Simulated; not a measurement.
## SnNH7S: molecular dynamics (part 1 of 3)

SnNH7S, computed with UKS PBE-D4/def2-SVP.

It belongs to a series of runs on one base structure; here: dynamics from the highest image of the converged band. Figures and captions count atoms from 1; the log counts them from 0 in places.

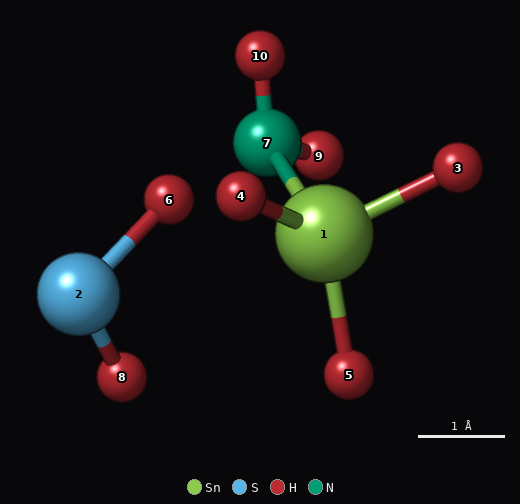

Figure 1. The starting structure (ball-and-stick view, seen at a tilt; atoms are numbered from 1 in the order of the input). Sticks mark near contacts.

Results in brief

| quantity | value |
| --- | --- |
| outcome | finished |
| mean temperature over the second half | 226 K |
| trajectory | 200 steps, 100 fs |
| ensemble | nve |
| temperature in the input | 300.0 K |
| time step | 0.5 fs |
| potential energy (last step) | −18258.5340 eV |
| mean-field energy (last step) | −18258.3452 eV |
| largest force (length of the vector) (last step) | 1.085 eV/Å |
| hardware | 2 threads of Arm Neoverse V2, 24 GiB of memory available, shared host |
| wall time | 6.8 min (CPU time 13 min) |
| peak memory | 0.16 GiB |

So short a trajectory is not equilibrated.

Input file
```yaml
crystal:
  periodic: [false, false, false]
  atoms:
    - { symbol: Sn, position_ang: [-0.84446, 0.339629, -0.863897] }
    - { symbol: S, position_ang: [0.948086, 1.392512, 1.551096] }
    - { symbol: H, position_ang: [-1.656233, -0.756129, -1.964787] }
    - { symbol: H, position_ang: [-2.043679, 1.145008, 0.057522] }
    - { symbol: H, position_ang: [0.305469, 1.225148, -1.778416] }
    - { symbol: H, position_ang: [0.691621, -0.174524, 1.129455] }
    - { symbol: "N", position_ang: [0.169638, -1.135222, 0.376214] }
    - { symbol: H, position_ang: [2.063385, 1.455499, 0.770962] }
    - { symbol: H, position_ang: [0.842854, -1.718761, -0.143356] }
    - { symbol: H, position_ang: [-0.476781, -1.773457, 0.865203] }
magnetization:
  spin_polarized: true
basis:
  gaussian: { orbitals: def2-SVP }
hamiltonian:
  xc: pbe
  dispersion: d4
md:
  timestep: 0.5
  n_steps: 200
  ensemble: nve
  temperature: 300.0
  initial_velocities: maxwell_boltzmann
  seed: 4339
```

Launched with:
```bash
dft run input.yaml --threads 2 --pin off --max-ram 3072MiB --backend cpu --events-out ev --progress --plain --runs-dir out
```

What the program printed
```
Engine: dft, aarch64-unknown-linux-gnu
Functional definition: PBE
  parameter kappa = 0.804
  parameter beta = 0.06672455060314922
  exchange = pbe_x(kappa = kappa, mu = beta*pi^2/3)
  correlation = pbe_c(beta = beta)
1074 factors; their error is unknown
mean field evaluation 1: about -18251.4618 eV, gradient 4.0e1 eV
mean field evaluation 2: about -18226.6965 eV, gradient 7.6e1 eV
mean field evaluation 4: about -18258.1393 eV, gradient 5.9e0 eV
mean field evaluation 8: about -18258.3699 eV, gradient 2.5e-1 eV
mean field evaluation 16: about -18258.3327 eV, gradient 1.5e-4 eV
mean field -18258.33266678 eV, -670.9813495619 hartree, gradient 2.3e-5 eV, S^2 0.000000; 0 other end points of the search recorded, 0 dependent functions left out
the calculation of the forces begins
reference -18258.33270808 eV, -670.9813510796 hartree; 26, 26 occupied and 67, 67 virtual orbitals, 1074 factors
md step     0: t =     0.00 fs  T =   300.0 K  F+E_penalty+E_count = -18258.53943673 eV  E_kin = 0.310224 eV  conserved = -18258.22921273 eV  (29 SCF iters)
these checks for a lower state are left out or cut short: starts, cluster_reference, orbital_swaps, neighbouring_geometries, increment
1074 factors; their error is unknown
mean field -18258.32612941 eV, -670.9811093179 hartree, gradient 1.4e-5 eV, S^2 0.000000; 0 other end points of the search recorded, 0 dependent functions left out
the calculation of the forces begins
reference -18258.32617075 eV, -670.9811108371 hartree; 26, 26 occupied and 67, 67 virtual orbitals, 1074 factors
md step     1: t =     0.50 fs  T =   293.7 K  F+E_penalty+E_count = -18258.53287003 eV  E_kin = 0.303744 eV  conserved = -18258.22912605 eV  (30 SCF iters)
[... from here on the SCF iterations and repeated set-up lines of each step are left out, up to the last step ...]
md step     2: t =     1.00 fs  T =   276.1 K  F+E_penalty+E_count = -18258.51447134 eV  E_kin = 0.285559 eV  conserved = -18258.22891244 eV  (30 SCF iters)
md step     3: t =     1.50 fs  T =   250.4 K  F+E_penalty+E_count = -18258.48756254 eV  E_kin = 0.258945 eV  conserved = -18258.22861761 eV  (30 SCF iters)
md step     4: t =     2.00 fs  T =   220.9 K  F+E_penalty+E_count = -18258.45674348 eV  E_kin = 0.228435 eV  conserved = -18258.22830825 eV  (30 SCF iters)
md step     5: t =     2.50 fs  T =   192.2 K  F+E_penalty+E_count = -18258.42684350 eV  E_kin = 0.198788 eV  conserved = -18258.22805557 eV  (30 SCF iters)
md step     6: t =     3.00 fs  T =   168.2 K  F+E_penalty+E_count = -18258.40180957 eV  E_kin = 0.173895 eV  conserved = -18258.22791454 eV  (30 SCF iters)
md step     7: t =     3.50 fs  T =   150.8 K  F+E_penalty+E_count = -18258.38386681 eV  E_kin = 0.155966 eV  conserved = -18258.22790077 eV  (30 SCF iters)
md step     8: t =     4.00 fs  T =   140.5 K  F+E_penalty+E_count = -18258.37326278 eV  E_kin = 0.145275 eV  conserved = -18258.22798777 eV  (30 SCF iters)
md step     9: t =     4.50 fs  T =   135.9 K  F+E_penalty+E_count = -18258.36867067 eV  E_kin = 0.140552 eV  conserved = -18258.22811858 eV  (30 SCF iters)
md step    10: t =     5.00 fs  T =   135.2 K  F+E_penalty+E_count = -18258.36805664 eV  E_kin = 0.139825 eV  conserved = -18258.22823198 eV  (30 SCF iters)
md step    11: t =     5.50 fs  T =   136.7 K  F+E_penalty+E_count = -18258.36961730 eV  E_kin = 0.141329 eV  conserved = -18258.22828787 eV  (31 SCF iters)
md step    12: t =     6.00 fs  T =   139.4 K  F+E_penalty+E_count = -18258.37240619 eV  E_kin = 0.144126 eV  conserved = -18258.22828024 eV  (31 SCF iters)
md step    13: t =     6.50 fs  T =   143.3 K  F+E_penalty+E_count = -18258.37644615 eV  E_kin = 0.148212 eV  conserved = -18258.22823397 eV  (31 SCF iters)
md step    14: t =     7.00 fs  T =   149.1 K  F+E_penalty+E_count = -18258.38236441 eV  E_kin = 0.154174 eV  conserved = -18258.22819005 eV  (30 SCF iters)
md step    15: t =     7.50 fs  T =   157.2 K  F+E_penalty+E_count = -18258.39077702 eV  E_kin = 0.162592 eV  conserved = -18258.22818529 eV  (30 SCF iters)
md step    16: t =     8.00 fs  T =   167.8 K  F+E_penalty+E_count = -18258.40172992 eV  E_kin = 0.173493 eV  conserved = -18258.22823683 eV  (30 SCF iters)
md step    17: t =     8.50 fs  T =   180.0 K  F+E_penalty+E_count = -18258.41443679 eV  E_kin = 0.186099 eV  conserved = -18258.22833748 eV  (30 SCF iters)
md step    18: t =     9.00 fs  T =   192.4 K  F+E_penalty+E_count = -18258.42738379 eV  E_kin = 0.198921 eV  conserved = -18258.22846297 eV  (30 SCF iters)
md step    19: t =     9.50 fs  T =   203.2 K  F+E_penalty+E_count = -18258.43869417 eV  E_kin = 0.210109 eV  conserved = -18258.22858499 eV  (31 SCF iters)
md step    20: t =    10.00 fs  T =   210.7 K  F+E_penalty+E_count = -18258.44656138 eV  E_kin = 0.217880 eV  conserved = -18258.22868113 eV  (30 SCF iters)
md step    21: t =    10.50 fs  T =   213.6 K  F+E_penalty+E_count = -18258.44959651 eV  E_kin = 0.220858 eV  conserved = -18258.22873851 eV  (30 SCF iters)
md step    22: t =    11.00 fs  T =   211.1 K  F+E_penalty+E_count = -18258.44703179 eV  E_kin = 0.218280 eV  conserved = -18258.22875177 eV  (30 SCF iters)
md step    23: t =    11.50 fs  T =   203.2 K  F+E_penalty+E_count = -18258.43880293 eV  E_kin = 0.210083 eV  conserved = -18258.22872006 eV  (30 SCF iters)
md step    24: t =    12.00 fs  T =   190.4 K  F+E_penalty+E_count = -18258.42555477 eV  E_kin = 0.196909 eV  conserved = -18258.22864570 eV  (30 SCF iters)
md step    25: t =    12.50 fs  T =   174.1 K  F+E_penalty+E_count = -18258.40859490 eV  E_kin = 0.180060 eV  conserved = -18258.22853465 eV  (30 SCF iters)
md step    26: t =    13.00 fs  T =   156.1 K  F+E_penalty+E_count = -18258.38979208 eV  E_kin = 0.161395 eV  conserved = -18258.22839717 eV  (29 SCF iters)
md step    27: t =    13.50 fs  T =   138.4 K  F+E_penalty+E_count = -18258.37140896 eV  E_kin = 0.143160 eV  conserved = -18258.22824856 eV  (29 SCF iters)
md step    28: t =    14.00 fs  T =   123.5 K  F+E_penalty+E_count = -18258.35586240 eV  E_kin = 0.127754 eV  conserved = -18258.22810862 eV  (30 SCF iters)
md step    29: t =    14.50 fs  T =   113.5 K  F+E_penalty+E_count = -18258.34541335 eV  E_kin = 0.117414 eV  conserved = -18258.22799969 eV  (30 SCF iters)
md step    30: t =    15.00 fs  T =   110.1 K  F+E_penalty+E_count = -18258.34179979 eV  E_kin = 0.113853 eV  conserved = -18258.22794714 eV  (29 SCF iters)
md step    31: t =    15.50 fs  T =   114.0 K  F+E_penalty+E_count = -18258.34583677 eV  E_kin = 0.117864 eV  conserved = -18258.22797231 eV  (30 SCF iters)
md step    32: t =    16.00 fs  T =   124.7 K  F+E_penalty+E_count = -18258.35707751 eV  E_kin = 0.128993 eV  conserved = -18258.22808488 eV  (30 SCF iters)
md step    33: t =    16.50 fs  T =   140.6 K  F+E_penalty+E_count = -18258.37367067 eV  E_kin = 0.145398 eV  conserved = -18258.22827231 eV  (30 SCF iters, 3 dispersion substeps)
md step    34: t =    17.00 fs  T =   158.7 K  F+E_penalty+E_count = -18258.39255685 eV  E_kin = 0.164058 eV  conserved = -18258.22849840 eV  (30 SCF iters, 3 dispersion substeps)
md step    35: t =    17.50 fs  T =   175.4 K  F+E_penalty+E_count = -18258.41003729 eV  E_kin = 0.181327 eV  conserved = -18258.22871016 eV  (30 SCF iters, 3 dispersion substeps)
md step    36: t =    18.00 fs  T =   187.4 K  F+E_penalty+E_count = -18258.42260147 eV  E_kin = 0.193747 eV  conserved = -18258.22885488 eV  (30 SCF iters, 3 dispersion substeps)
md step    37: t =    18.50 fs  T =   192.3 K  F+E_penalty+E_count = -18258.42776451 eV  E_kin = 0.198868 eV  conserved = -18258.22889685 eV  (30 SCF iters, 3 dispersion substeps)
md step    38: t =    19.00 fs  T =   189.4 K  F+E_penalty+E_count = -18258.42464647 eV  E_kin = 0.195818 eV  conserved = -18258.22882887 eV  (30 SCF iters, 3 dispersion substeps)
md step    39: t =    19.50 fs  T =   179.3 K  F+E_penalty+E_count = -18258.41411562 eV  E_kin = 0.185444 eV  conserved = -18258.22867185 eV  (30 SCF iters, 3 dispersion substeps)
md step    40: t =    20.00 fs  T =   164.4 K  F+E_penalty+E_count = -18258.39848819 eV  E_kin = 0.170023 eV  conserved = -18258.22846508 eV  (30 SCF iters, 3 dispersion substeps)
md step    41: t =    20.50 fs  T =   147.6 K  F+E_penalty+E_count = -18258.38092628 eV  E_kin = 0.152674 eV  conserved = -18258.22825268 eV  (30 SCF iters, 3 dispersion substeps)
md step    42: t =    21.00 fs  T =   132.2 K  F+E_penalty+E_count = -18258.36474116 eV  E_kin = 0.136669 eV  conserved = -18258.22807236 eV  (30 SCF iters, 3 dispersion substeps)
md step    43: t =    21.50 fs  T =   120.7 K  F+E_penalty+E_count = -18258.35278277 eV  E_kin = 0.124834 eV  conserved = -18258.22794920 eV  (31 SCF iters, 3 dispersion substeps)
md step    44: t =    22.00 fs  T =   115.2 K  F+E_penalty+E_count = -18258.34701860 eV  E_kin = 0.119123 eV  conserved = -18258.22789526 eV  (31 SCF iters, 3 dispersion substeps)
md step    45: t =    22.50 fs  T =   116.4 K  F+E_penalty+E_count = -18258.34832462 eV  E_kin = 0.120414 eV  conserved = -18258.22791092 eV  (30 SCF iters, 3 dispersion substeps)
md step    46: t =    23.00 fs  T =   124.2 K  F+E_penalty+E_count = -18258.35646827 eV  E_kin = 0.128481 eV  conserved = -18258.22798758 eV  (30 SCF iters, 3 dispersion substeps)
md step    47: t =    23.50 fs  T =   137.5 K  F+E_penalty+E_count = -18258.37024681 eV  E_kin = 0.142138 eV  conserved = -18258.22810897 eV  (29 SCF iters, 3 dispersion substeps)
md step    48: t =    24.00 fs  T =   154.2 K  F+E_penalty+E_count = -18258.38775103 eV  E_kin = 0.159498 eV  conserved = -18258.22825353 eV  (31 SCF iters, 3 dispersion substeps)
md step    49: t =    24.50 fs  T =   172.4 K  F+E_penalty+E_count = -18258.40671780 eV  E_kin = 0.178321 eV  conserved = -18258.22839692 eV  (30 SCF iters, 3 dispersion substeps)
md step    50: t =    25.00 fs  T =   189.9 K  F+E_penalty+E_count = -18258.42492258 eV  E_kin = 0.196406 eV  conserved = -18258.22851648 eV  (31 SCF iters, 3 dispersion substeps)
md step    51: t =    25.50 fs  T =   205.0 K  F+E_penalty+E_count = -18258.44054087 eV  E_kin = 0.211946 eV  conserved = -18258.22859517 eV  (30 SCF iters, 3 dispersion substeps)
md step    52: t =    26.00 fs  T =   216.4 K  F+E_penalty+E_count = -18258.45240800 eV  E_kin = 0.223781 eV  conserved = -18258.22862682 eV  (30 SCF iters, 3 dispersion substeps)
md step    53: t =    26.50 fs  T =   223.9 K  F+E_penalty+E_count = -18258.46011783 eV  E_kin = 0.231503 eV  conserved = -18258.22861515 eV  (30 SCF iters, 3 dispersion substeps)
md step    54: t =    27.00 fs  T =   227.6 K  F+E_penalty+E_count = -18258.46395138 eV  E_kin = 0.235378 eV  conserved = -18258.22857380 eV  (30 SCF iters, 3 dispersion substeps)
md step    55: t =    27.50 fs  T =   228.3 K  F+E_penalty+E_count = -18258.46465098 eV  E_kin = 0.236127 eV  conserved = -18258.22852368 eV  (30 SCF iters, 3 dispersion substeps)
md step    56: t =    28.00 fs  T =   226.9 K  F+E_penalty+E_count = -18258.46309206 eV  E_kin = 0.234606 eV  conserved = -18258.22848650 eV  (30 SCF iters, 3 dispersion substeps)
md step    57: t =    28.50 fs  T =   223.8 K  F+E_penalty+E_count = -18258.45995218 eV  E_kin = 0.231477 eV  conserved = -18258.22847487 eV  (29 SCF iters, 3 dispersion substeps)
md step    58: t =    29.00 fs  T =   219.6 K  F+E_penalty+E_count = -18258.45552109 eV  E_kin = 0.227037 eV  conserved = -18258.22848404 eV  (30 SCF iters, 3 dispersion substeps)
md step    59: t =    29.50 fs  T =   214.0 K  F+E_penalty+E_count = -18258.44977240 eV  E_kin = 0.221281 eV  conserved = -18258.22849149 eV  (30 SCF iters, 3 dispersion substeps)
md step    60: t =    30.00 fs  T =   207.2 K  F+E_penalty+E_count = -18258.44269015 eV  E_kin = 0.214221 eV  conserved = -18258.22846958 eV  (30 SCF iters, 3 dispersion substeps)
md step    61: t =    30.50 fs  T =   199.5 K  F+E_penalty+E_count = -18258.43466880 eV  E_kin = 0.206265 eV  conserved = -18258.22840367 eV  (29 SCF iters, 3 dispersion substeps)
md step    62: t =    31.00 fs  T =   191.9 K  F+E_penalty+E_count = -18258.42672874 eV  E_kin = 0.198426 eV  conserved = -18258.22830270 eV  (30 SCF iters, 3 dispersion substeps)
md step    63: t =    31.50 fs  T =   185.9 K  F+E_penalty+E_count = -18258.42038748 eV  E_kin = 0.192191 eV  conserved = -18258.22819600 eV  (30 SCF iters, 3 dispersion substeps)
md step    64: t =    32.00 fs  T =   182.9 K  F+E_penalty+E_count = -18258.41722903 eV  E_kin = 0.189110 eV  conserved = -18258.22811917 eV  (30 SCF iters, 3 dispersion substeps)
md step    65: t =    32.50 fs  T =   184.0 K  F+E_penalty+E_count = -18258.41838081 eV  E_kin = 0.190284 eV  conserved = -18258.22809666 eV  (30 SCF iters, 3 dispersion substeps)
md step    66: t =    33.00 fs  T =   189.6 K  F+E_penalty+E_count = -18258.42414847 eV  E_kin = 0.196017 eV  conserved = -18258.22813157 eV  (30 SCF iters, 3 dispersion substeps)
md step    67: t =    33.50 fs  T =   199.0 K  F+E_penalty+E_count = -18258.43396018 eV  E_kin = 0.205753 eV  conserved = -18258.22820734 eV  (30 SCF iters, 3 dispersion substeps)
md step    68: t =    34.00 fs  T =   211.1 K  F+E_penalty+E_count = -18258.44660650 eV  E_kin = 0.218309 eV  conserved = -18258.22829774 eV  (30 SCF iters, 3 dispersion substeps)
md step    69: t =    34.50 fs  T =   224.6 K  F+E_penalty+E_count = -18258.46062676 eV  E_kin = 0.232247 eV  conserved = -18258.22837974 eV  (30 SCF iters, 3 dispersion substeps)
md step    70: t =    35.00 fs  T =   238.1 K  F+E_penalty+E_count = -18258.47464433 eV  E_kin = 0.246199 eV  conserved = -18258.22844506 eV  (30 SCF iters, 3 dispersion substeps)
md step    71: t =    35.50 fs  T =   250.5 K  F+E_penalty+E_count = -18258.48749903 eV  E_kin = 0.258999 eV  conserved = -18258.22850018 eV  (30 SCF iters, 3 dispersion substeps)
md step    72: t =    36.00 fs  T =   260.7 K  F+E_penalty+E_count = -18258.49816338 eV  E_kin = 0.269605 eV  conserved = -18258.22855879 eV  (30 SCF iters, 3 dispersion substeps)
md step    73: t =    36.50 fs  T =   267.8 K  F+E_penalty+E_count = -18258.50556075 eV  E_kin = 0.276932 eV  conserved = -18258.22862863 eV  (30 SCF iters, 3 dispersion substeps)
md step    74: t =    37.00 fs  T =   270.6 K  F+E_penalty+E_count = -18258.50847765 eV  E_kin = 0.279776 eV  conserved = -18258.22870134 eV  (30 SCF iters, 3 dispersion substeps)
md step    75: t =    37.50 fs  T =   267.8 K  F+E_penalty+E_count = -18258.50571554 eV  E_kin = 0.276964 eV  conserved = -18258.22875190 eV  (30 SCF iters, 3 dispersion substeps)
md step    76: t =    38.00 fs  T =   258.9 K  F+E_penalty+E_count = -18258.49648608 eV  E_kin = 0.267737 eV  conserved = -18258.22874875 eV  (30 SCF iters, 3 dispersion substeps)
md step    77: t =    38.50 fs  T =   243.9 K  F+E_penalty+E_count = -18258.48090003 eV  E_kin = 0.252233 eV  conserved = -18258.22866718 eV  (30 SCF iters, 3 dispersion substeps)
md step    78: t =    39.00 fs  T =   224.2 K  F+E_penalty+E_count = -18258.46032898 eV  E_kin = 0.231826 eV  conserved = -18258.22850325 eV  (30 SCF iters, 3 dispersion substeps)
md step    79: t =    39.50 fs  T =   202.3 K  F+E_penalty+E_count = -18258.43743733 eV  E_kin = 0.209157 eV  conserved = -18258.22828072 eV  (30 SCF iters, 3 dispersion substeps)
md step    80: t =    40.00 fs  T =   181.6 K  F+E_penalty+E_count = -18258.41578634 eV  E_kin = 0.187738 eV  conserved = -18258.22804853 eV  (30 SCF iters, 3 dispersion substeps)
md step    81: t =    40.50 fs  T =   165.5 K  F+E_penalty+E_count = -18258.39905740 eV  E_kin = 0.171190 eV  conserved = -18258.22786761 eV  (30 SCF iters, 3 dispersion substeps)
md step    82: t =    41.00 fs  T =   157.0 K  F+E_penalty+E_count = -18258.39010268 eV  E_kin = 0.162313 eV  conserved = -18258.22778956 eV  (30 SCF iters, 3 dispersion substeps)
md step    83: t =    41.50 fs  T =   157.0 K  F+E_penalty+E_count = -18258.39015196 eV  E_kin = 0.162317 eV  conserved = -18258.22783521 eV  (30 SCF iters, 3 dispersion substeps)
md step    84: t =    42.00 fs  T =   164.9 K  F+E_penalty+E_count = -18258.39849533 eV  E_kin = 0.170510 eV  conserved = -18258.22798546 eV  (30 SCF iters, 3 dispersion substeps)
md step    85: t =    42.50 fs  T =   178.5 K  F+E_penalty+E_count = -18258.41277734 eV  E_kin = 0.184587 eV  conserved = -18258.22818999 eV  (30 SCF iters, 3 dispersion substeps)
md step    86: t =    43.00 fs  T =   194.7 K  F+E_penalty+E_count = -18258.42976724 eV  E_kin = 0.201377 eV  conserved = -18258.22839027 eV  (30 SCF iters, 3 dispersion substeps)
```
